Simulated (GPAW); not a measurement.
## O2 in line between two Ir chains: current against bias, fitted and tested on a withheld row

System: O2 in line between two Ir chains, 14 Ir and 2 O in the cell. Cell as run: a = 9.000, b = 9.000, c = 34.497 Å, angles 90.0, 90.0, 90.0°, 16 atoms. From the study “Ballistic transport through O2 in line between two Ir chains, cheap and dear”.

Method: GPAW LCAO, PAW setups; Landauer transmission from Green's functions with principal layers (ASE), zero bias; GPAW LCAO, PAW setups; Landauer transmission from Green's functions with principal layers (ASE), zero bias (GPAW 26.7.0). Settings shared by all rows: DZP basis, PBE, grid spacing 0.18 Å, smearing width 0.1 eV, energies (-2, 2, 0.05) eV, broadening 0.0001 eV, 1×1×3 SCF mesh, 10 k-points along the leads, period 11.5 Å, temperature 500 K. This run has no spin polarisation, although Ir can carry a moment. The geometry was built from estimated bond lengths and not relaxed, so the numbers describe this model structure. The run had no spin polarisation, so a magnetic state, which chains and small molecules with open shells often have, wasn't tested. Spin-orbit coupling is left out, which matters for the heavy atoms here. The currents use the zero-bias T(E) throughout, which holds only while the bias is small against the distance to the nearest feature.

Current through one cell, from the zero-bias transmission. not self-consistent under bias; the bias window is split evenly.

Computed values, one withheld:

| bias (V) | current (μA) |
| --- | --- |
| 0.1 | 16.6 |
| 0.2 | 33.2 |
| 0.5 | 82.9 |
| 1 | ? |
| 1.5 | 244.0 |
| 2 | 321.2 |

Choose a law, fit it, and give the withheld current (bias = 1 V).

**Law.** With a transmission fixed at zero bias and a window split evenly, the current is odd in the bias: the first term is the conductance and the next ones follow the change of the transmission across the window. In symbols, I = c1 V + c3 V³ + c5 V⁵, with current in μA.

**Fit.** Least squares on 5 rows gives c1 = 166.208, c3 = -1.794 and c5 = 0.098006.

| bias (V) | computed | fit | computed − fit |
| --- | --- | --- | --- |
| 0.1 | 16.6 | 16.62 | -0.02 |
| 0.2 | 33.2 | 33.23 | -0.03 |
| 0.5 | 82.9 | 82.88 | 0.02 |
| 1.5 | 244.0 | 244.00 | 0.00 |
| 2 | 321.2 | 321.20 | 0.00 |

In this fit the linear term is a conductance of 2.15 G₀ (G₀ = 77.48 μS).

**Prediction.** At bias = 1 V the law predicts 164.51 μA. The computed value is 164.5 μA, within one unit of its last digit of the prediction. The row lies between fitted rows, so this is an interpolation. The miss is of the size of the rounding of the printed values.

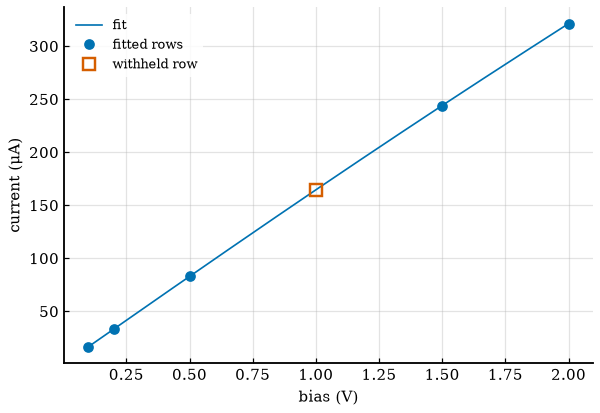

The rows, the fitted law and the withheld row.

The run (GPAW, transmission, PBE, LCAO, Ir7O, 16 atoms, k-mesh 1×1×3, basis dzp, transverse mesh 1×1) took 3 min on 1 thread of Arm Neoverse V2, shared host.

[Hosts, paths, dates, database ids (printed as entryN), source tags and the programs' standing remarks are cut or masked in the printed files.]
